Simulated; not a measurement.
**Single-point calculation of SbAs**

The run: single-point calculation of SbAs (F-43m, 2 atoms in the cell). Method and program: DFT PBE, scalar-relativistic, plane waves, PAW, no spin polarisation.

Figures and captions count atoms from 1; the log counts them from 0 in places.

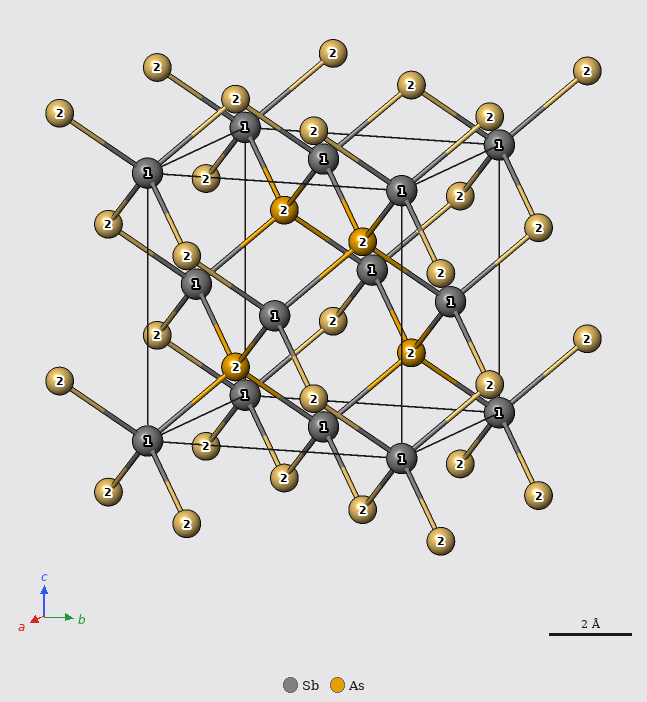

Figure 1. The structure (ball-and-stick view of the cell 4 times as large as that of the calculation, set on its symmetry axes, seen slightly off an axis; neighbours outside the cell are drawn fainter; atoms are numbered from 1 in the order of the input). An atom can appear more than once, as a periodic image. Near neighbours in the periodic cell (some may lie outside the picture): Sb has 4 As at 2.88 Å; As has 4 Sb at 2.88 Å.

**Input**
```yaml
crystal:
  lattice:
    - [0.0, 3.3220047344, 3.3220047344]
    - [3.3220047344, 0.0, 3.3220047344]
    - [3.3220047344, 3.3220047344, 0.0]
  atoms:
    - { symbol: Sb, position: [0.0, 0.0, 0.0] }
    - { symbol: As, position: [0.25, 0.25, 0.25] }
basis:
  ecutwfc: 420
kpoints:
  mp_grid: { grid: [4, 4, 4] }
hamiltonian:
  xc: pbe
scf:
  occupations: { method: gaussian, width: 0.05 }
output:
  forces: true
  stress: true
  eigenvalues: true
```

Hardware: 1 thread of Arm Neoverse V2, 128 GiB of memory available, shared host.

Launch command:
```bash
dft run input.yaml --threads 1 --pin off --max-ram 1228MiB --backend cpu --events-out ev --progress --plain --runs-dir out
```

**Log**
```
Engine: dft, aarch64-unknown-linux-gnu
Pseudopotentials: kind: paw
Pseudopotential: Sb, paw, valence charge 15, recommended cutoff 420 eV (normal), Sb.paw
Pseudopotential: As, paw, valence charge 15, recommended cutoff 420 eV (normal), As.paw
Functional definition: PBE
  parameter kappa = 0.804
  parameter beta = 0.06672455060314922
  exchange = pbe_x(kappa = kappa, mu = beta*pi^2/3)
  correlation = pbe_c(beta = beta)
Crystal: 2 atoms, lattice volume = 73.321 Å³
Basis set: ecut = 420 eV, 1459 PW (Γ), exchange–correlation on 64×64×64 points (8 copies of the dense FFT grid, shifted against one another)
Bands: 19, of which v1, the nominal top of the filled ones, is band 15 counted from 1 (14 counted from 0)
Symmetry: 24 space group operations
Space group: F-43m (ITA 216), of the structure as read, at distance tolerance 4.2e-5 Å
k-points: 8 of 64 (time reversal used)
Non-local potential: Sb, projectors of the file, l = 0: 2, l = 1: 2, l = 2: 2, l = 3: 2
Non-local potential: As, projectors of the file, l = 0: 2, l = 1: 2, l = 2: 3, l = 3: 1
PAW form: soft (Blöchl's): semilocal exchange-correlation on the pseudo side does not see the compensation charge
PAW one-centre angular grid: Sb, 590 points (default); XC on 64 Gauss nodes
PAW one-centre angular grid: As, 590 points (default); XC on 64 Gauss nodes
Initial density: superposition of atomic densities (neutral atoms: chi_scale 0, normalization atom), corrected by the library's trained network
Initial wavefunctions: pseudopotential atomic-orbital guess
Functional: x = pbe(κ = 0.804, μ = 0.2195149727645171), c = pbe(β = 0.06672455060314922)
SCF iter   1: F=—  HF=-11340.152268 eV  |F-HF|=—  |Δ(HF+E_count)|=         —  Δρ=1.10e-3  dr2=9.59e-4  ethr=1.77e-3  ⟨swp⟩=6.1  Hψ=764  notcnv=0
preconditioner: auto → LDOS  [insulator: Δε(μ)=0.887 eV  Ē_g=8.430 eV  σ=0.050 eV  W_gap=0.50  n_scr=14 (ndim 8)  ℏωp=13.7 eV  f_vac=0.143  D(μ)=2.12/eV (n_scr^D=14)  ε∞_Penn≈3.6  β→1.0]
SCF iter   2: F=—  HF=-11340.152006 eV  |F-HF|=—  |Δ(HF+E_count)|=   2.62e-4  Δρ=4.84e-4  dr2=1.75e-4  ethr=3.20e-6  ⟨swp⟩=2.4  Hψ=330  notcnv=0  defer=1
SCF iter   3: F=—  HF=-11340.152038 eV  |F-HF|=—  |Δ(HF+E_count)|=   3.19e-5  Δρ=1.76e-4  dr2=2.96e-5  ethr=5.84e-7  ⟨swp⟩=2.0  Hψ=272  notcnv=0  defer=1
SCF iter   4: F=—  HF=-11340.152049 eV  |F-HF|=—  |Δ(HF+E_count)|=   1.05e-5  Δρ=7.76e-5  dr2=5.31e-6  ethr=9.88e-8  ⟨swp⟩=2.0  Hψ=272  notcnv=0  defer=1
SCF iter   5: F=—  HF=-11340.152054 eV  |F-HF|=—  |Δ(HF+E_count)|=   5.18e-6  Δρ=2.72e-5  dr2=1.21e-6  ethr=1.77e-8  ⟨swp⟩=2.0  Hψ=268  notcnv=0  defer=1
SCF iter   6: F=-11340.152054 eV  HF=-11340.152054 eV  |F-HF|=2.50e-8  |Δ(HF+E_count)|=   1.24e-7  Δρ=1.20e-5  dr2=8.70e-8  ethr=3.33e-10  ⟨swp⟩=4.8  Hψ=693  notcnv=0
SCF 1 converged in 6 iterations: F = -11340.152054 eV  dr2 = 8.70e-8
  greatest PAW one-centre occupation: 0.999 electrons in one spin orbital (limit 2), on the As atom at site 1 (counted from 0), in its partial waves of l = 2
```

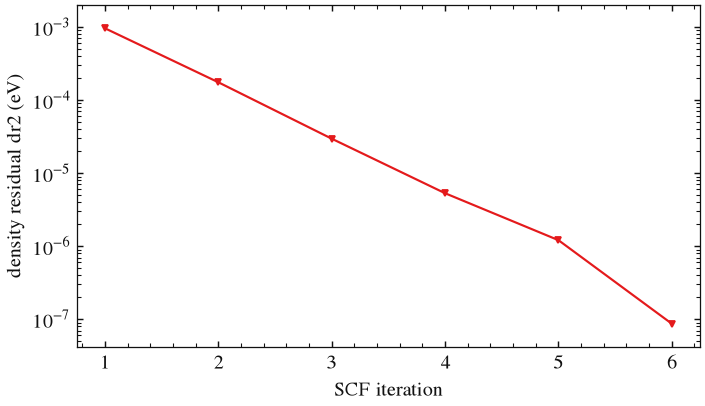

Figure 2. Convergence of the self-consistent field: density residual dr2 against the SCF iteration. The residual falls at every step.

```
SCF converged after 6 iterations
Free energy (F): -11340.152054 eV
Harris-Foulkes:  -11340.152054 eV  (|F-HF|=2.50e-8)
Internal energy: -11340.149409 eV  (E = F + TS)
E sigma→0 (E₀):  -11340.150732 eV
Entropy (-TS):   -0.002645 eV (-1.322 meV/atom)
Fermi energy:    5.700107 eV
--- Per-component energies (eV) ---
  E_band       = -526.783022
  E_kinetic    = 305.710212
  E_local      = -4078.947328  (includes V_loc(G=0)·N_el)
  E_nonlocal   = -309.889572
  E_hartree    = 1993.874423
  E_xc         = -215.723930
  E_vxc        = -172.649703  (∫ρ·V_xc dr)
  E_paw        = -6408.326277  (= ΣΔE_a)
  E_vpaw       = -258.753316  (= ΣTr[D̂ρ^β])
  E_aug_tail   = 0.000007  (compensation charges beyond the density's cutoff)
  E_ewald      = -2626.846945
  E_smearing   = -0.002645  (= −TS)
  E_closure    = 0.000000  (closes the sum)
  Σ components = -11340.152054   (vs F -11340.152054, Δ=0.00e0)
--- Forces (eV/Å), atoms counted from 1 ---
  atom   1  Sb    -0.00000000     0.00000000    -0.00000000
  atom   2  As     0.00000000    -0.00000000     0.00000000
  max |Σ_I F_I| component: 8.88e-16 eV/Å
--- Stress (GPa, compression-positive) ---
       -2.436538       0.000000      -0.000000
       -0.000000      -2.436538       0.000000
       -0.000000       0.000000      -2.436538
  P = ⅓ Tr σ = -2.4365 GPa (-24.365 kbar)
--- Band table (eV; the first three rows and the last of 8) ---
  k-point 0: bands = ["-29.8879", "-29.8879", "-29.8879", "-29.8852", "-29.8852", "-23.3307", "-23.3307", "-23.3307", "-23.3254", "-23.3254", "-6.3879", "-0.0103", "4.0769", "4.0769", "4.0769", "6.5911", "6.5911", "6.5911", "10.3041"]
  k-point 1: bands = ["-29.8879", "-29.8879", "-29.8879", "-29.8852", "-29.8852", "-23.3308", "-23.3302", "-23.3302", "-23.3253", "-23.3253", "-5.9781", "-1.3081", "3.6183", "3.6183", "3.8639", "7.2695", "7.2695", "7.7514", "11.7443"]
  k-point 2: bands = ["-29.8879", "-29.8878", "-29.8878", "-29.8852", "-29.8852", "-23.3309", "-23.3297", "-23.3297", "-23.3252", "-23.3252", "-5.3582", "-2.5779", "3.2988", "3.2988", "3.5203", "7.6548", "7.6548", "9.8448", "12.0836"]
  k-point 7: bands = ["-29.8879", "-29.8878", "-29.8878", "-29.8852", "-29.8851", "-23.3314", "-23.3294", "-23.3285", "-23.3256", "-23.3250", "-4.6946", "-3.3658", "2.0984", "2.1163", "6.6152", "6.7795", "8.3671", "9.0603", "11.8719"]
```

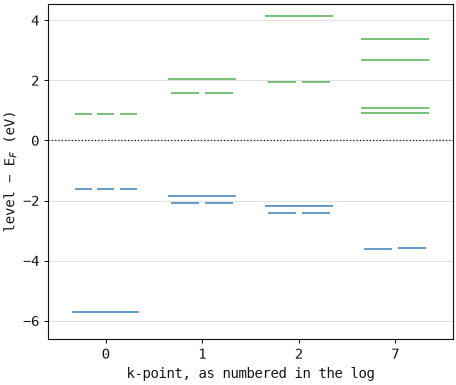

Figure 3. Kohn–Sham levels near the Fermi level (dotted) at the few k-points that the log prints; levels within 0.02 eV of each other stand side by side. The system is metallic on the full mesh.

**Results in brief**

```csv
quantity,value
outcome,converged
space group (tolerance 0.01 Å),F-43m (216)
electrons treated,30
free energy,−11340.1521 eV
Fermi energy,5.700 eV
gap on the k-point mesh,none (metallic)
pressure,−2.44 GPa
largest force (length of the vector),under 0.001 eV/Å
wall time,1.4 s
peak memory,0.3 GiB
```
